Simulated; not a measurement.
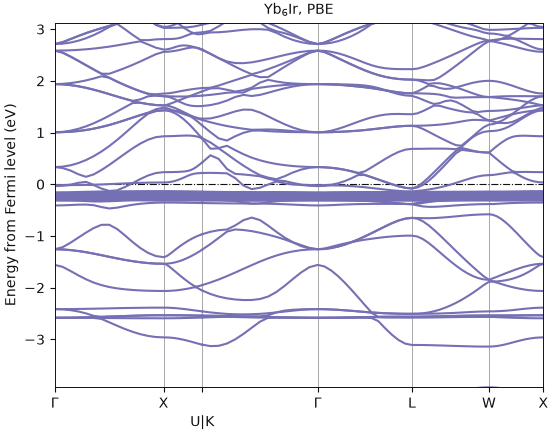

Band structure. Energies are counted from the Fermi level.

Question: Which Bravais lattice do the labels of the path belong to?

Answer: A face-centred cubic lattice: the path Γ–X–U|K–Γ–L–W–X runs through the special points of its Brillouin zone.

Calculation on Yb₆Ir, space group Fm-3m (No. 225), 7 atoms in the cell.

Level of theory: DFT PBE, scalar-relativistic, plane waves, PAW, no spin polarisation, 6×6×6 k mesh, Gaussian smearing of 0.1 eV.

Question: Metal, semiconductor or insulator?

Answer: A metal: bands cross the Fermi level along this path.

Question: Are there flat bands near the Fermi level?

Answer: 42 bands within 1.5 eV of the Fermi level are narrower than 0.3 eV along the path; they lie between −0.5 and −0.1 eV and signal localised states.

The structure is an invented one, so it need not be a known or stable phase. Spin-orbit coupling is left out, which matters for Ir and Yb.

Timing: the PBE single point behind this (7 atoms in its input) took 3.7 min (wall time) on one thread of Arm Neoverse V2, with a peak memory of 1.5 GiB. The host was shared, so the time is rough. The program was a development build.
